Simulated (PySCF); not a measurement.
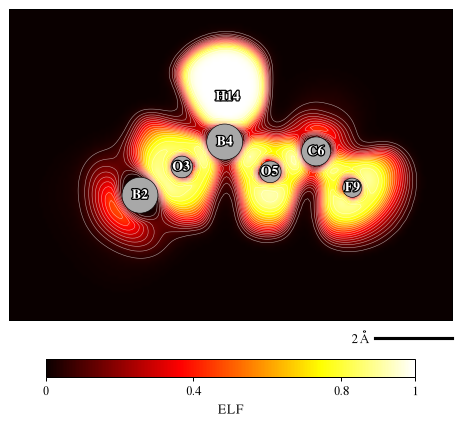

The picture shows: C₂H₅B₂F₃O₂ (SMILES CBOBOC(F)(F)F). Electron localisation function on the plane of atoms O5, B4 and H14. Grey discs cover the atomic cores.

Geometry: GFN2-xTB.

Method: CAM-B3LYP/def2-SVPD, SCF density, gas phase (PySCF).

Input

```
{"job": {"kind": "uv", "xc": "CAM-B3LYP", "basis": "def2-SVPD", "nstates": 8, "ntriplets": 3}, "charge": 0, "multiplicity": 1}
C      2.776588     0.481066     0.303283
B      1.769712    -0.730468     0.489914
O      0.517616    -0.629713     0.106081
B     -0.719107    -0.450948    -0.210003
O     -1.563301     0.061818     0.804670
C     -2.835603     0.279840     0.619474
F     -3.099719     1.175489    -0.352046
F     -3.536000    -0.820587     0.283816
F     -3.401087     0.757346     1.728329
H      3.175507     0.793933     1.266060
H      2.315801     1.345919    -0.165638
H      3.633905     0.186337    -0.297925
H      2.126495    -1.753917     0.952947
H     -1.161483    -0.696587    -1.271104
```

Command:

```sh
OMP_NUM_THREADS=1 python probes_run.py task.json out
```

Question: What do the fields say about this system?

Answer: The section cuts through B, O, C, F and H sites. B–O (1.29 Å): the ELF peaks at about 0.90 between the atoms, as expected for a short, strongly polar bond. C–O (1.30 Å): the ELF peaks at about 0.90 between the atoms; a polar covalent bond. C–F (1.33 Å): the ELF peaks at about 0.85 between the atoms; a shared but strongly polarised pair. B–O (1.42 Å): the ELF peaks at about 0.90 between the atoms (a shared but strongly polarised pair). B–H (1.18 Å): the ELF climbs to about 1 towards the hydrogen, as it does in any bond to H (an ordinary covalent bond to hydrogen). The ELF also peaks beside F9 and O5, away from the bonds: lone-pair regions.

Timing: the TDDFT CAM-B3LYP/def2-SVPD run behind this (14 atoms in its input) took 2.1 min of wall time on one thread of Arm Neoverse N1, with a peak memory of 1 GiB. The host was shared with other jobs, which can slow a run.
